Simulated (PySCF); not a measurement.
# ZnI4 (-2): NMR shieldings, spin-spin couplings

Wanted: NMR shieldings, spin-spin couplings for ZnI4 (-2) (`[I][Zn-2]([I])([I])[I]`).

Computed with PySCF 2.14.0 and routines of our own; the level stands in each step. Atoms count from 0.

## (1) The starting structure

5 atoms, charge -2, multiplicity 1; geometry from: GFN2-xTB.

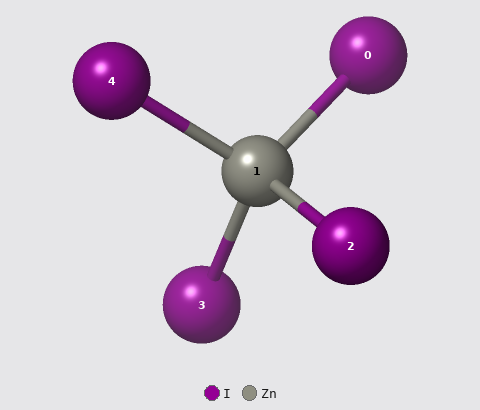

The starting geometry (iodine purple, zinc grey); sticks join atoms by distance alone.

## (2) Relaxing the molecule at PBE0-D3(BJ)/def2-SVP

The job: settings as JSON, then the geometry in Å.

```
{"job": {"xc": "PBE0", "basis": "def2-SVP", "d3": "d3bj", "grid": 1, "maxiter": 30, "shake": 0.01, "kind": "geom"}, "charge": -2, "multiplicity": 1}
I     -1.127910    -2.237570    -1.146510
Zn    -0.004410    -0.003470    -0.008400
I      2.641110     0.091050    -0.682940
I     -0.213510    -0.143210     2.717380
I     -1.261700     2.259230    -0.917430
```

Command:

```bash
$ OMP_NUM_THREADS=2 python heavy_run.py task.json out
```

The driver reads the jobs from task.json and runs them one after another.

What it wrote:

```text
step   0  E = -2970.05163248  max force = 0.004449
step   1  E = -2970.05247806  max force = 0.000640
step   2  E = -2970.05249083  max force = 0.000237
optimisation converged
```

Run time: 33 s. Hardware: 2 threads of Arm Neoverse V2, shared host; peak memory 0.69 GiB.

Relaxation path:

```tsv
step	energy from step 0 (eV)	largest force component (eV/Å)
0	0.0000	0.2288
1	-0.0230	0.0329
2	-0.0234	0.0122
```

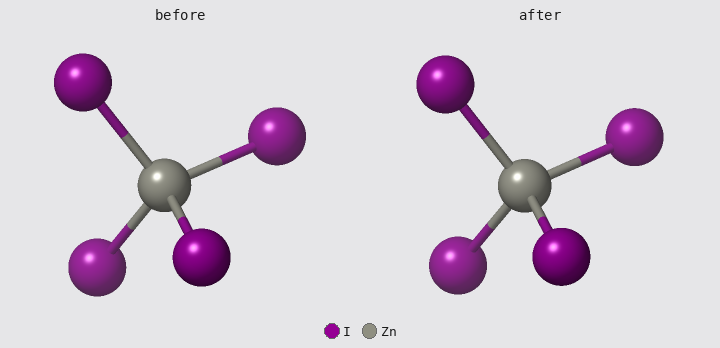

Before and after, at one scale.

Distances of close pairs at the start and the end, largest changes first:

```tsv
bond	before (Å)	after (Å)	change (Å)
I0–Zn1	2.747	2.692	-0.055
Zn1–I4	2.744	2.691	-0.052
Zn1–I3	2.737	2.691	-0.046
Zn1–I2	2.732	2.692	-0.040
```

The end geometry stands in the next job.

```tsv
at the end point	value
point group (found at 0.08 Å tolerance)	Td
rotational constants (GHz, main isotopes)	0.207, 0.206, 0.206
```

## (3) NMR shieldings: PBE/pcJ-1 I:dyall-v2z Zn:dyall-v2z, non-relativistic

The job: settings as JSON, then the geometry in Å.

```
{"job": {"kind": "hnmr", "xc": "PBE", "basis": {"default": "pcJ-1", "I": "dyall-v2z", "Zn": "dyall-v2z"}, "rel": "nr"}, "charge": -2, "multiplicity": 1}
I     -1.116254    -2.189613    -1.117919
Zn     0.000728    -0.006607    -0.006156
I      2.606807     0.087576    -0.672819
I     -0.226501    -0.133045     2.672437
I     -1.231200     2.207719    -0.913443
```

Level: PBE/pcJ-1 I:dyall-v2z Zn:dyall-v2z GIAO NMR shielding, non-relativistic, Gaussian nuclei, gas phase.

What it wrote:

```text
non-relativistic SCF
coarse grid: 39544 points
cycle   1  E = -29458.1311110087  dE = -9.886e+02  |g| = 1.953e+01  |ddm| = 5.257e+00
cycle   2  E = -29458.2481568647  dE = -1.170e-01  |g| = 6.160e+00  |ddm| = 2.308e+00
cycle   3  E = -29443.4854319158  dE =  1.476e+01  |g| = 1.269e+01  |ddm| = 1.269e+01
cycle   4  E = -29458.5367683902  dE = -1.505e+01  |g| = 2.656e+00  |ddm| = 1.263e+01
cycle   5  E = -29459.1210216543  dE = -5.843e-01  |g| = 1.017e+00  |ddm| = 2.790e+00
cycle   6  E = -29459.2502537891  dE = -1.292e-01  |g| = 3.692e-01  |ddm| = 1.278e+00
cycle   7  E = -29459.2704484797  dE = -2.019e-02  |g| = 1.587e-01  |ddm| = 5.176e-01
cycle   8  E = -29459.2765161984  dE = -6.068e-03  |g| = 2.279e-02  |ddm| = 2.043e-01
cycle   9  E = -29459.2765822122  dE = -6.601e-05  |g| = 5.903e-03  |ddm| = 3.146e-02
cycle  10  E = -29459.2765873970  dE = -5.185e-06  |g| = 4.176e-04  |ddm| = 7.397e-03
final grid: 69216 points
cycle  11  E = -29459.2775085800  dE = -5.105e-07  |g| = 1.400e-03  |ddm| = 2.802e-03
cycle  12  E = -29459.2775082275  dE =  3.525e-07  |g| = 1.641e-03  |ddm| = 2.593e-03
cycle  13  E = -29459.2775086035  dE = -3.760e-07  |g| = 1.020e-03  |ddm| = 2.166e-03
cycle  14  E = -29459.2775086805  dE = -7.701e-08  |g| = 3.415e-04  |ddm| = 3.393e-04
cycle  15  E = -29459.2775087011  dE = -2.059e-08  |g| = 3.154e-05  |ddm| = 3.752e-04
cycle  16  E = -29459.2775087013  dE = -2.219e-10  |g| = 8.777e-06  |ddm| = 4.676e-05
converged SCF energy = -29459.2775087013
check of the scalar solution
cycle   1  E = -29459.2775087013  dE = -2.946e+04  |FDS-SDF| = 8.777e-06
cycle   2  E = -29459.2775087017  dE = -4.620e-10  |FDS-SDF| = 1.901e-05
converged, E = -29459.2775087017

Field gradients (au) and densities at the nuclei (bohr^-3)
atom        Vxx        Vyy        Vzz        centre      nuclear mean
  0 I     -1.6523    -1.6568     3.3091     104153.342     103776.985
  1 Zn    -0.0006    -0.0017     0.0023      18249.304      18240.466
  2 I     -1.6487    -1.6524     3.3010     104153.341     103776.984
  3 I     -1.6528    -1.6558     3.3086     104153.341     103776.984
  4 I     -1.6533    -1.6579     3.3112     104153.341     103776.984

Core orbital energies (eV)
atom   shell        mean    spread
  0 I  1s       -31636.928   0.000
  0 I  2s        -4758.534   0.000
  0 I  3s         -950.864   0.000
  0 I  4s         -157.665   0.000
  0 I  2p        -4471.240   0.020
  0 I  3p         -830.053   0.052
  0 I  4p         -115.415   0.141
  0 I  3d         -605.519   0.045
  0 I  4d          -43.449   0.162
  1 Zn 1s        -9398.177   0.000
  1 Zn 2s        -1125.179   0.000
  1 Zn 3s         -118.164   0.000
  1 Zn 2p         -990.866   0.000
  1 Zn 3p          -75.528   0.001
  2 I  1s       -31636.915   0.000
  2 I  2s        -4758.521   0.000
  2 I  3s         -950.852   0.000
  2 I  4s         -157.652   0.000
  2 I  2p        -4471.227   0.020
  2 I  3p         -830.040   0.052
  2 I  4p         -115.403   0.140
  2 I  3d         -605.506   0.045
  2 I  4d          -43.436   0.162
  3 I  1s       -31636.929   0.000
  3 I  2s        -4758.536   0.000
  3 I  3s         -950.866   0.000
  3 I  4s         -157.666   0.000
  3 I  2p        -4471.241   0.020
  3 I  3p         -830.055   0.052
  3 I  4p         -115.417   0.141
  3 I  3d         -605.521   0.045
  3 I  4d          -43.450   0.162
  4 I  1s       -31636.930   0.000
  4 I  2s        -4758.536   0.000
  4 I  3s         -950.866   0.000
  4 I  4s         -157.667   0.000
  4 I  2p        -4471.242   0.020
  4 I  3p         -830.055   0.052
  4 I  4p         -115.417   0.141
  4 I  3d         -605.521   0.045
  4 I  4d          -43.451   0.161

Shielding tensors (ppm)
atom      isotropic    diamagn.    paramagn.     s11        s22        s33       span
  0 I      4754.64     5506.74     -752.09    4499.44    4502.09    5262.39     762.95
  1 Zn     1557.39     2519.21     -961.82    1554.61    1558.61    1558.95       4.34
  2 I      4749.28     5506.75     -757.47    4492.96    4494.88    5260.00     767.05
  3 I      4754.35     5506.74     -752.39    4499.81    4501.35    5261.88     762.07
  4 I      4754.77     5506.74     -751.97    4500.41    4501.75    5262.14     761.74
```

Wall time 42 s (2 threads of Arm Neoverse V2, shared host); peak memory 2.3 GiB.

## (4) Spin-spin couplings: PBE/pcJ-1 I:dyall-v2z Zn:dyall-v2z, non-relativistic

The job: settings as JSON, then the geometry in Å.

```
{"job": {"kind": "hj", "xc": "PBE", "basis": {"default": "pcJ-1", "I": "dyall-v2z", "Zn": "dyall-v2z"}, "rel": "nr", "atoms": [0]}, "charge": -2, "multiplicity": 1}
I     -1.116254    -2.189613    -1.117919
Zn     0.000728    -0.006607    -0.006156
I      2.606807     0.087576    -0.672819
I     -0.226501    -0.133045     2.672437
I     -1.231200     2.207719    -0.913443
```

Method: PBE/pcJ-1 I:dyall-v2z Zn:dyall-v2z indirect spin-spin coupling, non-relativistic, Gaussian nuclei, gas phase.

What it wrote:

```text
non-relativistic SCF
coarse grid: 39544 points
cycle   1  E = -29458.1311110087  dE = -9.886e+02  |g| = 1.953e+01  |ddm| = 5.257e+00
cycle   2  E = -29458.2481568647  dE = -1.170e-01  |g| = 6.160e+00  |ddm| = 2.308e+00
cycle   3  E = -29443.4854319158  dE =  1.476e+01  |g| = 1.269e+01  |ddm| = 1.269e+01
cycle   4  E = -29458.5367683902  dE = -1.505e+01  |g| = 2.656e+00  |ddm| = 1.263e+01
cycle   5  E = -29459.1210216543  dE = -5.843e-01  |g| = 1.017e+00  |ddm| = 2.790e+00
cycle   6  E = -29459.2502537891  dE = -1.292e-01  |g| = 3.692e-01  |ddm| = 1.278e+00
cycle   7  E = -29459.2704484797  dE = -2.019e-02  |g| = 1.587e-01  |ddm| = 5.176e-01
cycle   8  E = -29459.2765161984  dE = -6.068e-03  |g| = 2.279e-02  |ddm| = 2.043e-01
cycle   9  E = -29459.2765822122  dE = -6.601e-05  |g| = 5.903e-03  |ddm| = 3.146e-02
cycle  10  E = -29459.2765873970  dE = -5.185e-06  |g| = 4.176e-04  |ddm| = 7.397e-03
final grid: 69216 points
cycle  11  E = -29459.2775085800  dE = -5.105e-07  |g| = 1.400e-03  |ddm| = 2.802e-03
cycle  12  E = -29459.2775082275  dE =  3.525e-07  |g| = 1.641e-03  |ddm| = 2.593e-03
cycle  13  E = -29459.2775086035  dE = -3.760e-07  |g| = 1.020e-03  |ddm| = 2.166e-03
cycle  14  E = -29459.2775086805  dE = -7.701e-08  |g| = 3.415e-04  |ddm| = 3.393e-04
cycle  15  E = -29459.2775087011  dE = -2.059e-08  |g| = 3.154e-05  |ddm| = 3.752e-04
cycle  16  E = -29459.2775087013  dE = -2.219e-10  |g| = 8.777e-06  |ddm| = 4.676e-05
converged SCF energy = -29459.2775087013
two-component SCF
cycle   1  E = -29459.2775087014  dE = -2.946e+04  |FDS-SDF| = 8.777e-06
cycle   2  E = -29459.2775087015  dE = -1.492e-10  |FDS-SDF| = 1.902e-05
converged, E = -29459.2775087015

Indirect spin-spin couplings
  i        j     bonds      J/Hz   K/1e19 T2/J   anisotropy/Hz
  0 127I    1  67Zn   1     -102.36     -674.64       237.3
  0 127I    2 127I    2      -40.70      -83.47       270.1
  0 127I    3 127I    2      -40.82      -83.73       264.5
  0 127I    4 127I    2      -40.64      -83.36       264.7
```

It took 48 s on 2 threads of Arm Neoverse V2, shared host; peak memory 2.2 GiB.

## (5) NMR shieldings: PBE/pcJ-1 I:dyall-v2z Zn:dyall-v2z, spin-free

The job: settings as JSON, then the geometry in Å.

```
{"job": {"kind": "hnmr", "xc": "PBE", "basis": {"default": "pcJ-1", "I": "dyall-v2z", "Zn": "dyall-v2z"}, "rel": "sf"}, "charge": -2, "multiplicity": 1}
I     -1.116254    -2.189613    -1.117919
Zn     0.000728    -0.006607    -0.006156
I      2.606807     0.087576    -0.672819
I     -0.226501    -0.133045     2.672437
I     -1.231200     2.207719    -0.913443
```

Level: PBE/pcJ-1 I:dyall-v2z Zn:dyall-v2z GIAO NMR shielding, spin-free X2C, Gaussian nuclei, gas phase.

What it wrote:

```text
spin-free SCF
coarse grid: 39544 points
cycle   1  E = -30256.8440020841  dE = -1.055e+00  |g| = 1.210e+00  |ddm| = 2.401e+00
cycle   2  E = -30256.4800175875  dE =  3.640e-01  |g| = 2.645e+00  |ddm| = 2.395e+00
cycle   3  E = -30256.9907720438  dE = -5.108e-01  |g| = 2.101e-01  |ddm| = 1.197e+00
cycle   4  E = -30256.9961480025  dE = -5.376e-03  |g| = 1.689e-01  |ddm| = 5.023e-01
cycle   5  E = -30257.0005375396  dE = -4.390e-03  |g| = 4.289e-02  |ddm| = 1.872e-01
cycle   6  E = -30257.0008166567  dE = -2.791e-04  |g| = 1.418e-02  |ddm| = 6.579e-02
cycle   7  E = -30257.0008768733  dE = -6.022e-05  |g| = 1.615e-03  |ddm| = 1.941e-02
cycle   8  E = -30257.0008770607  dE = -1.874e-07  |g| = 1.177e-04  |ddm| = 5.822e-04
final grid: 69216 points
cycle   9  E = -30257.0048315205  dE = -2.757e-05  |g| = 1.226e-02  |ddm| = 2.173e-03
cycle  10  E = -30257.0048314574  dE =  6.318e-08  |g| = 8.812e-04  |ddm| = 7.834e-04
cycle  11  E = -30257.0048310726  dE =  3.848e-07  |g| = 2.307e-03  |ddm| = 1.688e-03
cycle  12  E = -30257.0048315334  dE = -4.608e-07  |g| = 7.295e-05  |ddm| = 1.068e-03
cycle  13  E = -30257.0048315351  dE = -1.717e-09  |g| = 1.512e-05  |ddm| = 1.228e-04
converged SCF energy = -30257.0048315351
check of the scalar solution
cycle   1  E = -30257.0048315346  dE = -3.026e+04  |FDS-SDF| = 1.512e-05
cycle   2  E = -30257.0048315340  dE =  5.093e-10  |FDS-SDF| = 2.383e-05
converged, E = -30257.0048315340

Field gradients (au) and densities at the nuclei (bohr^-3)
atom        Vxx        Vyy        Vzz        centre      nuclear mean
  0 I     -2.0150    -2.0199     4.0349     246109.887     238289.792
  1 Zn    -0.0006    -0.0017     0.0023      23180.558      23163.606
  2 I     -2.0107    -2.0147     4.0254     246109.885     238289.790
  3 I     -2.0157    -2.0189     4.0346     246109.886     238289.790
  4 I     -2.0164    -2.0211     4.0375     246109.885     238289.789
without picture change
  0 I                            4.3837                    538544.125
  2 I                            4.3732                    538544.120
  3 I                            4.3833                    538544.122
  4 I                            4.3864                    538544.119

Core orbital energies (eV)
atom   shell        mean    spread
  0 I  1s       -32908.327   0.000
  0 I  2s        -5076.950   0.000
  0 I  3s        -1017.505   0.000
  0 I  4s         -171.016   0.000
  0 I  2p        -4559.518   0.021
  0 I  3p         -849.384   0.055
  0 I  4p         -118.237   0.149
  0 I  3d         -595.821   0.049
  0 I  4d          -40.956   0.176
  1 Zn 1s        -9509.354   0.000
  1 Zn 2s        -1150.291   0.000
  1 Zn 3s         -122.197   0.000
  1 Zn 2p         -996.144   0.000
  1 Zn 3p          -76.428   0.000
  2 I  1s       -32908.315   0.000
  2 I  2s        -5076.938   0.000
  2 I  3s        -1017.493   0.000
  2 I  4s         -171.004   0.000
  2 I  2p        -4559.506   0.021
  2 I  3p         -849.372   0.055
  2 I  4p         -118.225   0.149
  2 I  3d         -595.809   0.049
  2 I  4d          -40.944   0.176
  3 I  1s       -32908.329   0.000
  3 I  2s        -5076.952   0.000
  3 I  3s        -1017.507   0.000
  3 I  4s         -171.018   0.000
  3 I  2p        -4559.520   0.021
  3 I  3p         -849.386   0.055
  3 I  4p         -118.239   0.149
  3 I  3d         -595.823   0.049
  3 I  4d          -40.957   0.175
  4 I  1s       -32908.330   0.000
  4 I  2s        -5076.952   0.000
  4 I  3s        -1017.507   0.000
  4 I  4s         -171.018   0.000
  4 I  2p        -4559.520   0.021
  4 I  3p         -849.386   0.055
  4 I  4p         -118.239   0.149
  4 I  3d         -595.823   0.049
  4 I  4d          -40.958   0.175

Shielding tensors (ppm)
atom      isotropic    diamagn.    paramagn.     s11        s22        s33       span
  0 I      4776.98     5561.98     -785.00    4437.44    4440.82    5452.68    1015.24
  1 Zn     1577.41     2527.71     -950.30    1574.67    1578.62    1578.92       4.24
  2 I      4770.99     5561.99     -791.00    4430.18    4432.52    5450.27    1020.09
  3 I      4776.65     5561.98     -785.34    4437.94    4439.87    5452.13    1014.19
  4 I      4777.12     5561.98     -784.87    4438.64    4440.31    5452.40    1013.76
```

Wall time 2.3 min (2 threads of Arm Neoverse V2, shared host); peak memory 2.4 GiB.

## (6) Shieldings side by side

```tsv
run	I4	I0	I3	I2	Zn1	time
step 3, PBE/pcJ-1 I:dyall-v2z Zn:dyall-v2z, non-relativistic	4754.8	4754.6	4754.3	4749.3	1557.4	42 s
step 5, PBE/pcJ-1 I:dyall-v2z Zn:dyall-v2z, spin-free	4777.1	4777.0	4776.6	4771.0	1577.4	2.3 min
```

## (7) Outcome

| quantity | value |
| --- | --- |
| point group | Td |
| rotational constants (main isotopes) | 0.21, 0.21, 0.21 GHz |
| shieldings (step 3, PBE/pcJ-1 I:dyall-v2z Zn:dyall-v2z, non-relativistic) | I0 4754.6, Zn1 1557.4, I2 4749.3, I3 4754.3, I4 4754.8 ppm |
| largest reduced coupling (step 4, PBE/pcJ-1 I:dyall-v2z Zn:dyall-v2z, non-relativistic) | I0–Zn1: J = -102.4 Hz, K = -675·10¹⁹ T²/J |
| shieldings (step 5, PBE/pcJ-1 I:dyall-v2z Zn:dyall-v2z, spin-free) | I0 4777.0, Zn1 1577.4, I2 4771.0, I3 4776.6, I4 4777.1 ppm |

What this shows: Relaxing lowered the energy by 0.023 eV in 2 steps; the close pair that moved most is I0–Zn1, from 2.747 to 2.692 Å. In steps 3, 4, 5 the highest level lies above zero, so the outer electrons are held by the basis. Couplings to heavy atoms from non-relativistic runs lack large relativistic terms. I4 (with its equivalent atoms) moves most between the runs, by 22 ppm; the labels say what changes from run to run. No run holds spin-orbit coupling, which is large for shieldings at and beside heavy atoms.
